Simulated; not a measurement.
Al2NH6OF: molecular dynamics (part 1 of 5)

Al2NH6OF, computed with RKS PBE-D4/def2-SVP.

It belongs to a series of runs on one base structure; here: dynamics from the highest image of the converged band.

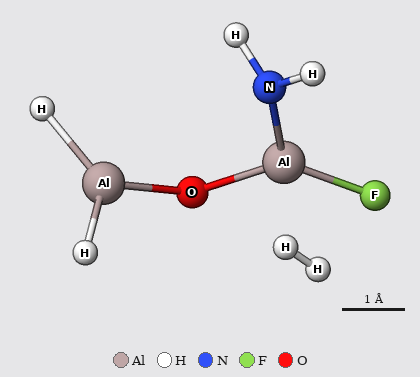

The starting structure (ball-and-stick view, seen on its broad side). Sticks mark near contacts. Bond lengths as drawn: Al–F 1.68 Å, Al–H 1.60 Å, Al–N 1.80 Å, Al–O 1.71 to 1.73 Å, H–H 0.78 Å and H–N 1.02 to 1.03 Å.

**Input file**
```yaml
crystal:
  periodic: [false, false, false]
  atoms:
    - { symbol: Al, position_ang: [-0.145776, 0.848837, -0.07092] }
    - { symbol: H, position_ang: [-0.671058, -0.829778, 1.370148] }
    - { symbol: "N", position_ang: [1.569336, 0.376034, -0.340105] }
    - { symbol: H, position_ang: [1.8694, -0.555673, -0.641907] }
    - { symbol: H, position_ang: [2.234737, 1.061981, -0.710941] }
    - { symbol: F, position_ang: [-1.477924, 0.088796, -0.751191] }
    - { symbol: O, position_ang: [-0.276143, 2.26308, 0.886375] }
    - { symbol: Al, position_ang: [1.018409, 2.654999, 1.969153] }
    - { symbol: H, position_ang: [1.08937, 1.876626, 3.365167] }
    - { symbol: H, position_ang: [2.044029, 3.808614, 1.557033] }
    - { symbol: H, position_ang: [0.062419, -0.688315, 1.577689] }
basis:
  gaussian: { orbitals: def2-SVP }
hamiltonian:
  xc: pbe
  dispersion: d4
md:
  timestep: 0.5
  n_steps: 200
  ensemble: nve
  temperature: 100.0
  initial_velocities: maxwell_boltzmann
  seed: 2072
```

Run on 4 threads of Arm Neoverse V1, 24 GiB of memory available, shared host.

Command:
```bash
dft run input.yaml --threads 4 --pin off --max-ram 5120MiB --backend cpu --events-out ev --progress --plain --runs-dir out
```

**Output**
```
Engine: dft, aarch64-unknown-linux-gnu
Functional definition: PBE
  parameter kappa = 0.804
  parameter beta = 0.06672455060314922
  exchange = pbe_x(kappa = kappa, mu = beta*pi^2/3)
  correlation = pbe_c(beta = beta)
1197 factors; their error is unknown
mean field evaluation 1: about -19509.6417 eV, gradient 9.5e1 eV
mean field evaluation 2: about -19403.2347 eV, gradient 2.1e2 eV
mean field evaluation 4: about -19525.1974 eV, gradient 2.9e1 eV
mean field evaluation 8: about -19526.7148 eV, gradient 1.7e-1 eV
mean field evaluation 16: about -19526.6574 eV, gradient 1.1e-4 eV
mean field -19526.65737093 eV, -717.5914227381 hartree, gradient 3.6e-5 eV, S^2 0.000000; 0 other end points of the search recorded, 0 dependent functions left out
the calculation of the forces begins
reference -19526.65742042 eV, -717.5914245567 hartree; 28, 28 occupied and 80, 80 virtual orbitals, 1197 factors
md step     0: t =     0.00 fs  T =   100.0 K  F+E_penalty+E_count = -19526.87744685 eV  E_kin = 0.116334 eV  conserved = -19526.76111285 eV  (27 SCF iters)
these checks for a lower state are left out or cut short: starts, cluster_reference, orbital_swaps, neighbouring_geometries, increment
1197 factors; their error is unknown
mean field -19526.65536018 eV, -717.5913488444 hartree, gradient 9.0e-6 eV, S^2 0.000000; 0 other end points of the search recorded, 0 dependent functions left out
the calculation of the forces begins
reference -19526.65540965 eV, -717.5913506622 hartree; 28, 28 occupied and 80, 80 virtual orbitals, 1197 factors
md step     1: t =     0.50 fs  T =    98.4 K  F+E_penalty+E_count = -19526.87553817 eV  E_kin = 0.114461 eV  conserved = -19526.76107702 eV  (31 SCF iters)
[... from here on the SCF iterations and repeated set-up lines of each step are left out, up to the last step ...]
md step     2: t =     1.00 fs  T =    94.2 K  F+E_penalty+E_count = -19526.87055538 eV  E_kin = 0.109579 eV  conserved = -19526.76097588 eV  (31 SCF iters)
md step     3: t =     1.50 fs  T =    88.7 K  F+E_penalty+E_count = -19526.86407982 eV  E_kin = 0.103229 eV  conserved = -19526.76085106 eV  (31 SCF iters)
md step     4: t =     2.00 fs  T =    83.6 K  F+E_penalty+E_count = -19526.85804881 eV  E_kin = 0.097291 eV  conserved = -19526.76075802 eV  (31 SCF iters)
md step     5: t =     2.50 fs  T =    80.1 K  F+E_penalty+E_count = -19526.85390389 eV  E_kin = 0.093166 eV  conserved = -19526.76073740 eV  (31 SCF iters)
md step     6: t =     3.00 fs  T =    78.4 K  F+E_penalty+E_count = -19526.85197103 eV  E_kin = 0.091179 eV  conserved = -19526.76079216 eV  (31 SCF iters)
md step     7: t =     3.50 fs  T =    77.8 K  F+E_penalty+E_count = -19526.85141449 eV  E_kin = 0.090528 eV  conserved = -19526.76088651 eV  (32 SCF iters)
md step     8: t =     4.00 fs  T =    77.2 K  F+E_penalty+E_count = -19526.85078079 eV  E_kin = 0.089813 eV  conserved = -19526.76096747 eV  (32 SCF iters)
md step     9: t =     4.50 fs  T =    75.5 K  F+E_penalty+E_count = -19526.84880812 eV  E_kin = 0.087814 eV  conserved = -19526.76099443 eV  (32 SCF iters)
md step    10: t =     5.00 fs  T =    72.3 K  F+E_penalty+E_count = -19526.84505746 eV  E_kin = 0.084100 eV  conserved = -19526.76095758 eV  (32 SCF iters)
md step    11: t =     5.50 fs  T =    68.1 K  F+E_penalty+E_count = -19526.84007667 eV  E_kin = 0.079199 eV  conserved = -19526.76087790 eV  (32 SCF iters)
md step    12: t =     6.00 fs  T =    63.9 K  F+E_penalty+E_count = -19526.83508789 eV  E_kin = 0.074295 eV  conserved = -19526.76079281 eV  (32 SCF iters)
md step    13: t =     6.50 fs  T =    60.8 K  F+E_penalty+E_count = -19526.83141123 eV  E_kin = 0.070673 eV  conserved = -19526.76073781 eV  (23 SCF iters)
md step    14: t =     7.00 fs  T =    59.5 K  F+E_penalty+E_count = -19526.82990872 eV  E_kin = 0.069175 eV  conserved = -19526.76073323 eV  (25 SCF iters)
md step    15: t =     7.50 fs  T =    60.1 K  F+E_penalty+E_count = -19526.83065930 eV  E_kin = 0.069880 eV  conserved = -19526.76077948 eV  (25 SCF iters)
md step    16: t =     8.00 fs  T =    62.0 K  F+E_penalty+E_count = -19526.83294213 eV  E_kin = 0.072081 eV  conserved = -19526.76086112 eV  (32 SCF iters)
md step    17: t =     8.50 fs  T =    64.1 K  F+E_penalty+E_count = -19526.83548207 eV  E_kin = 0.074530 eV  conserved = -19526.76095187 eV  (28 SCF iters)
md step    18: t =     9.00 fs  T =    65.2 K  F+E_penalty+E_count = -19526.83686540 eV  E_kin = 0.075843 eV  conserved = -19526.76102218 eV  (31 SCF iters)
md step    19: t =     9.50 fs  T =    64.4 K  F+E_penalty+E_count = -19526.83601074 eV  E_kin = 0.074965 eV  conserved = -19526.76104623 eV  (32 SCF iters)
md step    20: t =    10.00 fs  T =    61.5 K  F+E_penalty+E_count = -19526.83257075 eV  E_kin = 0.071559 eV  conserved = -19526.76101156 eV  (32 SCF iters)
md step    21: t =    10.50 fs  T =    56.9 K  F+E_penalty+E_count = -19526.82711419 eV  E_kin = 0.066186 eV  conserved = -19526.76092782 eV  (32 SCF iters)
md step    22: t =    11.00 fs  T =    51.7 K  F+E_penalty+E_count = -19526.82096182 eV  E_kin = 0.060134 eV  conserved = -19526.76082763 eV  (31 SCF iters)
md step    23: t =    11.50 fs  T =    47.2 K  F+E_penalty+E_count = -19526.81567504 eV  E_kin = 0.054921 eV  conserved = -19526.76075387 eV  (30 SCF iters)
md step    24: t =    12.00 fs  T =    44.4 K  F+E_penalty+E_count = -19526.81239915 eV  E_kin = 0.051662 eV  conserved = -19526.76073724 eV  (24 SCF iters)
md step    25: t =    12.50 fs  T =    43.5 K  F+E_penalty+E_count = -19526.81139781 eV  E_kin = 0.050619 eV  conserved = -19526.76077863 eV  (23 SCF iters)
md step    26: t =    13.00 fs  T =    44.0 K  F+E_penalty+E_count = -19526.81203661 eV  E_kin = 0.051186 eV  conserved = -19526.76085063 eV  (25 SCF iters)
md step    27: t =    13.50 fs  T =    44.9 K  F+E_penalty+E_count = -19526.81319822 eV  E_kin = 0.052283 eV  conserved = -19526.76091544 eV  (31 SCF iters)
md step    28: t =    14.00 fs  T =    45.5 K  F+E_penalty+E_count = -19526.81385971 eV  E_kin = 0.052914 eV  conserved = -19526.76094593 eV  (30 SCF iters)
md step    29: t =    14.50 fs  T =    45.2 K  F+E_penalty+E_count = -19526.81351915 eV  E_kin = 0.052584 eV  conserved = -19526.76093510 eV  (30 SCF iters)
md step    30: t =    15.00 fs  T =    44.2 K  F+E_penalty+E_count = -19526.81231910 eV  E_kin = 0.051426 eV  conserved = -19526.76089300 eV  (31 SCF iters)
md step    31: t =    15.50 fs  T =    43.0 K  F+E_penalty+E_count = -19526.81090235 eV  E_kin = 0.050064 eV  conserved = -19526.76083823 eV  (32 SCF iters)
md step    32: t =    16.00 fs  T =    42.4 K  F+E_penalty+E_count = -19526.81012147 eV  E_kin = 0.049330 eV  conserved = -19526.76079116 eV  (24 SCF iters)
md step    33: t =    16.50 fs  T =    42.9 K  F+E_penalty+E_count = -19526.81071172 eV  E_kin = 0.049942 eV  conserved = -19526.76076979 eV  (23 SCF iters)
md step    34: t =    17.00 fs  T =    44.9 K  F+E_penalty+E_count = -19526.81300407 eV  E_kin = 0.052219 eV  conserved = -19526.76078531 eV  (25 SCF iters)
md step    35: t =    17.50 fs  T =    48.1 K  F+E_penalty+E_count = -19526.81674727 eV  E_kin = 0.055909 eV  conserved = -19526.76083818 eV  (24 SCF iters)
md step    36: t =    18.00 fs  T =    51.7 K  F+E_penalty+E_count = -19526.82110494 eV  E_kin = 0.060190 eV  conserved = -19526.76091499 eV  (31 SCF iters)
md step    37: t =    18.50 fs  T =    54.9 K  F+E_penalty+E_count = -19526.82487110 eV  E_kin = 0.063881 eV  conserved = -19526.76099025 eV  (29 SCF iters)
md step    38: t =    19.00 fs  T =    56.6 K  F+E_penalty+E_count = -19526.82687772 eV  E_kin = 0.065845 eV  conserved = -19526.76103254 eV  (31 SCF iters)
md step    39: t =    19.50 fs  T =    56.3 K  F+E_penalty+E_count = -19526.82647916 eV  E_kin = 0.065460 eV  conserved = -19526.76101890 eV  (32 SCF iters)
md step    40: t =    20.00 fs  T =    54.1 K  F+E_penalty+E_count = -19526.82390473 eV  E_kin = 0.062957 eV  conserved = -19526.76094749 eV  (31 SCF iters)
md step    41: t =    20.50 fs  T =    51.1 K  F+E_penalty+E_count = -19526.82027284 eV  E_kin = 0.059428 eV  conserved = -19526.76084486 eV  (32 SCF iters)
md step    42: t =    21.00 fs  T =    48.5 K  F+E_penalty+E_count = -19526.81717356 eV  E_kin = 0.056417 eV  conserved = -19526.76075698 eV  (32 SCF iters)
md step    43: t =    21.50 fs  T =    47.5 K  F+E_penalty+E_count = -19526.81596273 eV  E_kin = 0.055237 eV  conserved = -19526.76072620 eV  (24 SCF iters)
md step    44: t =    22.00 fs  T =    48.4 K  F+E_penalty+E_count = -19526.81711674 eV  E_kin = 0.056350 eV  conserved = -19526.76076721 eV  (24 SCF iters)
md step    45: t =    22.50 fs  T =    50.8 K  F+E_penalty+E_count = -19526.82000776 eV  E_kin = 0.059149 eV  conserved = -19526.76085855 eV  (32 SCF iters)
md step    46: t =    23.00 fs  T =    53.5 K  F+E_penalty+E_count = -19526.82322776 eV  E_kin = 0.062272 eV  conserved = -19526.76095539 eV  (31 SCF iters)
md step    47: t =    23.50 fs  T =    55.2 K  F+E_penalty+E_count = -19526.82527278 eV  E_kin = 0.064259 eV  conserved = -19526.76101408 eV  (31 SCF iters)
md step    48: t =    24.00 fs  T =    55.2 K  F+E_penalty+E_count = -19526.82521829 eV  E_kin = 0.064206 eV  conserved = -19526.76101271 eV  (32 SCF iters)
md step    49: t =    24.50 fs  T =    53.4 K  F+E_penalty+E_count = -19526.82306894 eV  E_kin = 0.062112 eV  conserved = -19526.76095737 eV  (32 SCF iters)
md step    50: t =    25.00 fs  T =    50.5 K  F+E_penalty+E_count = -19526.81967341 eV  E_kin = 0.058798 eV  conserved = -19526.76087572 eV  (32 SCF iters)
md step    51: t =    25.50 fs  T =    47.7 K  F+E_penalty+E_count = -19526.81630041 eV  E_kin = 0.055497 eV  conserved = -19526.76080302 eV  (32 SCF iters)
md step    52: t =    26.00 fs  T =    45.8 K  F+E_penalty+E_count = -19526.81408660 eV  E_kin = 0.053318 eV  conserved = -19526.76076862 eV  (24 SCF iters)
md step    53: t =    26.50 fs  T =    45.4 K  F+E_penalty+E_count = -19526.81357146 eV  E_kin = 0.052785 eV  conserved = -19526.76078662 eV  (23 SCF iters)
md step    54: t =    27.00 fs  T =    46.1 K  F+E_penalty+E_count = -19526.81447336 eV  E_kin = 0.053622 eV  conserved = -19526.76085159 eV  (31 SCF iters)
md step    55: t =    27.50 fs  T =    47.1 K  F+E_penalty+E_count = -19526.81577760 eV  E_kin = 0.054838 eV  conserved = -19526.76093955 eV  (32 SCF iters)
md step    56: t =    28.00 fs  T =    47.4 K  F+E_penalty+E_count = -19526.81611845 eV  E_kin = 0.055104 eV  conserved = -19526.76101477 eV  (32 SCF iters)
md step    57: t =    28.50 fs  T =    45.8 K  F+E_penalty+E_count = -19526.81434259 eV  E_kin = 0.053300 eV  conserved = -19526.76104210 eV  (28 SCF iters)
md step    58: t =    29.00 fs  T =    42.2 K  F+E_penalty+E_count = -19526.81005397 eV  E_kin = 0.049051 eV  conserved = -19526.76100266 eV  (32 SCF iters)
md step    59: t =    29.50 fs  T =    37.0 K  F+E_penalty+E_count = -19526.80389587 eV  E_kin = 0.042990 eV  conserved = -19526.76090609 eV  (33 SCF iters)
md step    60: t =    30.00 fs  T =    31.5 K  F+E_penalty+E_count = -19526.79738767 eV  E_kin = 0.036597 eV  conserved = -19526.76079086 eV  (32 SCF iters)
md step    61: t =    30.50 fs  T =    27.2 K  F+E_penalty+E_count = -19526.79232369 eV  E_kin = 0.031616 eV  conserved = -19526.76070786 eV  (24 SCF iters)
md step    62: t =    31.00 fs  T =    25.2 K  F+E_penalty+E_count = -19526.78998959 eV  E_kin = 0.029295 eV  conserved = -19526.76069446 eV  (24 SCF iters)
md step    63: t =    31.50 fs  T =    25.7 K  F+E_penalty+E_count = -19526.79059400 eV  E_kin = 0.029840 eV  conserved = -19526.76075372 eV  (23 SCF iters)
md step    64: t =    32.00 fs  T =    27.8 K  F+E_penalty+E_count = -19526.79321996 eV  E_kin = 0.032366 eV  conserved = -19526.76085438 eV  (24 SCF iters)
md step    65: t =    32.50 fs  T =    30.4 K  F+E_penalty+E_count = -19526.79630065 eV  E_kin = 0.035351 eV  conserved = -19526.76094992 eV  (32 SCF iters)
md step    66: t =    33.00 fs  T =    32.1 K  F+E_penalty+E_count = -19526.79833446 eV  E_kin = 0.037332 eV  conserved = -19526.76100281 eV  (31 SCF iters)
md step    67: t =    33.50 fs  T =    32.2 K  F+E_penalty+E_count = -19526.79846936 eV  E_kin = 0.037470 eV  conserved = -19526.76099978 eV  (32 SCF iters)
md step    68: t =    34.00 fs  T =    30.7 K  F+E_penalty+E_count = -19526.79672084 eV  E_kin = 0.035769 eV  conserved = -19526.76095200 eV  (32 SCF iters)
md step    69: t =    34.50 fs  T =    28.3 K  F+E_penalty+E_count = -19526.79381071 eV  E_kin = 0.032926 eV  conserved = -19526.76088498 eV  (32 SCF iters)
md step    70: t =    35.00 fs  T =    25.7 K  F+E_penalty+E_count = -19526.79077456 eV  E_kin = 0.029949 eV  conserved = -19526.76082601 eV  (24 SCF iters)
md step    71: t =    35.50 fs  T =    23.8 K  F+E_penalty+E_count = -19526.78853244 eV  E_kin = 0.027738 eV  conserved = -19526.76079475 eV  (24 SCF iters)
md step    72: t =    36.00 fs  T =    23.0 K  F+E_penalty+E_count = -19526.78757535 eV  E_kin = 0.026777 eV  conserved = -19526.76079873 eV  (24 SCF iters)
md step    73: t =    36.50 fs  T =    23.2 K  F+E_penalty+E_count = -19526.78784138 eV  E_kin = 0.027008 eV  conserved = -19526.76083367 eV  (24 SCF iters)
md step    74: t =    37.00 fs  T =    24.0 K  F+E_penalty+E_count = -19526.78878268 eV  E_kin = 0.027897 eV  conserved = -19526.76088606 eV  (32 SCF iters)
md step    75: t =    37.50 fs  T =    24.6 K  F+E_penalty+E_count = -19526.78958130 eV  E_kin = 0.028645 eV  conserved = -19526.76093664 eV  (32 SCF iters)
md step    76: t =    38.00 fs  T =    24.5 K  F+E_penalty+E_count = -19526.78945821 eV  E_kin = 0.028494 eV  conserved = -19526.76096412 eV  (31 SCF iters)
md step    77: t =    38.50 fs  T =    23.3 K  F+E_penalty+E_count = -19526.78800887 eV  E_kin = 0.027058 eV  conserved = -19526.76095119 eV  (28 SCF iters)
md step    78: t =    39.00 fs  T =    21.1 K  F+E_penalty+E_count = -19526.78546602 eV  E_kin = 0.024573 eV  conserved = -19526.76089351 eV  (32 SCF iters)
md step    79: t =    39.50 fs  T =    18.9 K  F+E_penalty+E_count = -19526.78275253 eV  E_kin = 0.021945 eV  conserved = -19526.76080742 eV  (32 SCF iters)
md step    80: t =    40.00 fs  T =    17.6 K  F+E_penalty+E_count = -19526.78121640 eV  E_kin = 0.020488 eV  conserved = -19526.76072798 eV  (23 SCF iters)
md step    81: t =    40.50 fs  T =    18.4 K  F+E_penalty+E_count = -19526.78208784 eV  E_kin = 0.021394 eV  conserved = -19526.76069340 eV  (23 SCF iters)
md step    82: t =    41.00 fs  T =    21.6 K  F+E_penalty+E_count = -19526.78589730 eV  E_kin = 0.025174 eV  conserved = -19526.76072347 eV  (24 SCF iters)
md step    83: t =    41.50 fs  T =    27.0 K  F+E_penalty+E_count = -19526.79217546 eV  E_kin = 0.031368 eV  conserved = -19526.76080749 eV  (23 SCF iters)
md step    84: t =    42.00 fs  T =    33.3 K  F+E_penalty+E_count = -19526.79961502 eV  E_kin = 0.038704 eV  conserved = -19526.76091059 eV  (32 SCF iters)
md step    85: t =    42.50 fs  T =    39.2 K  F+E_penalty+E_count = -19526.80660257 eV  E_kin = 0.045610 eV  conserved = -19526.76099294 eV  (32 SCF iters)
md step    86: t =    43.00 fs  T =    43.7 K  F+E_penalty+E_count = -19526.81183551 eV  E_kin = 0.050808 eV  conserved = -19526.76102789 eV  (32 SCF iters)
md step    87: t =    43.50 fs  T =    46.2 K  F+E_penalty+E_count = -19526.81474524 eV  E_kin = 0.053735 eV  conserved = -19526.76100985 eV  (32 SCF iters)
md step    88: t =    44.00 fs  T =    47.0 K  F+E_penalty+E_count = -19526.81559651 eV  E_kin = 0.054645 eV  conserved = -19526.76095199 eV  (32 SCF iters)
md step    89: t =    44.50 fs  T =    46.8 K  F+E_penalty+E_count = -19526.81528932 eV  E_kin = 0.054411 eV  conserved = -19526.76087877 eV  (32 SCF iters)
md step    90: t =    45.00 fs  T =    46.6 K  F+E_penalty+E_count = -19526.81497276 eV  E_kin = 0.054154 eV  conserved = -19526.76081826 eV  (32 SCF iters)
md step    91: t =    45.50 fs  T =    47.1 K  F+E_penalty+E_count = -19526.81559831 eV  E_kin = 0.054804 eV  conserved = -19526.76079420 eV  (32 SCF iters)
md step    92: t =    46.00 fs  T =    48.8 K  F+E_penalty+E_count = -19526.81754335 eV  E_kin = 0.056725 eV  conserved = -19526.76081808 eV  (31 SCF iters)
md step    93: t =    46.50 fs  T =    51.2 K  F+E_penalty+E_count = -19526.82043500 eV  E_kin = 0.059552 eV  conserved = -19526.76088263 eV  (32 SCF iters)
md step    94: t =    47.00 fs  T =    53.6 K  F+E_penalty+E_count = -19526.82327356 eV  E_kin = 0.062313 eV  conserved = -19526.76096048 eV  (32 SCF iters)
md step    95: t =    47.50 fs  T =    54.9 K  F+E_penalty+E_count = -19526.82486110 eV  E_kin = 0.063847 eV  conserved = -19526.76101389 eV  (32 SCF iters)
md step    96: t =    48.00 fs  T =    54.5 K  F+E_penalty+E_count = -19526.82439016 eV  E_kin = 0.063379 eV  conserved = -19526.76101077 eV  (28 SCF iters)
md step    97: t =    48.50 fs  T =    52.4 K  F+E_penalty+E_count = -19526.82193368 eV  E_kin = 0.060991 eV  conserved = -19526.76094291 eV  (33 SCF iters)
md step    98: t =    49.00 fs  T =    49.6 K  F+E_penalty+E_count = -19526.81856208 eV  E_kin = 0.057728 eV  conserved = -19526.76083440 eV  (33 SCF iters)
md step    99: t =    49.50 fs  T =    47.5 K  F+E_penalty+E_count = -19526.81596172 eV  E_kin = 0.055228 eV  conserved = -19526.76073397 eV  (31 SCF iters)
md step   100: t =    50.00 fs  T =    47.3 K  F+E_penalty+E_count = -19526.81568261 eV  E_kin = 0.054991 eV  conserved = -19526.76069144 eV  (30 SCF iters)
md step   101: t =    50.50 fs  T =    49.6 K  F+E_penalty+E_count = -19526.81837899 eV  E_kin = 0.057649 eV  conserved = -19526.76072994 eV  (30 SCF iters)
md step   102: t =    51.00 fs  T =    53.8 K  F+E_penalty+E_count = -19526.82345380 eV  E_kin = 0.062620 eV  conserved = -19526.76083332 eV  (32 SCF iters)
md step   103: t =    51.50 fs  T =    58.8 K  F+E_penalty+E_count = -19526.82930492 eV  E_kin = 0.068350 eV  conserved = -19526.76095517 eV  (31 SCF iters)
md step   104: t =    52.00 fs  T =    62.7 K  F+E_penalty+E_count = -19526.83403671 eV  E_kin = 0.072993 eV  conserved = -19526.76104359 eV  (31 SCF iters)
md step   105: t =    52.50 fs  T =    64.6 K  F+E_penalty+E_count = -19526.83626181 eV  E_kin = 0.075196 eV  conserved = -19526.76106595 eV  (31 SCF iters)
md step   106: t =    53.00 fs  T =    64.1 K  F+E_penalty+E_count = -19526.83561309 eV  E_kin = 0.074592 eV  conserved = -19526.76102092 eV  (31 SCF iters)
md step   107: t =    53.50 fs  T =    61.8 K  F+E_penalty+E_count = -19526.83277476 eV  E_kin = 0.071840 eV  conserved = -19526.76093450 eV  (32 SCF iters)
md step   108: t =    54.00 fs  T =    58.7 K  F+E_penalty+E_count = -19526.82908569 eV  E_kin = 0.068241 eV  conserved = -19526.76084516 eV  (30 SCF iters)
md step   109: t =    54.50 fs  T =    56.0 K  F+E_penalty+E_count = -19526.82594032 eV  E_kin = 0.065153 eV  conserved = -19526.76078711 eV  (29 SCF iters)
md step   110: t =    55.00 fs  T =    54.6 K  F+E_penalty+E_count = -19526.82425306 eV  E_kin = 0.063475 eV  conserved = -19526.76077766 eV  (32 SCF iters)
md step   111: t =    55.50 fs  T =    54.5 K  F+E_penalty+E_count = -19526.82417857 eV  E_kin = 0.063364 eV  conserved = -19526.76081453 eV  (32 SCF iters)
md step   112: t =    56.00 fs  T =    55.2 K  F+E_penalty+E_count = -19526.82514241 eV  E_kin = 0.064263 eV  conserved = -19526.76087959 eV  (32 SCF iters)
```

Run time: the PBE-D4/def2-SVP dynamics run behind this (11 atoms in its input) needed 4 min (wall time) on 4 threads of Arm Neoverse V1. The machine was shared, so the time is rough. The program was a development build.
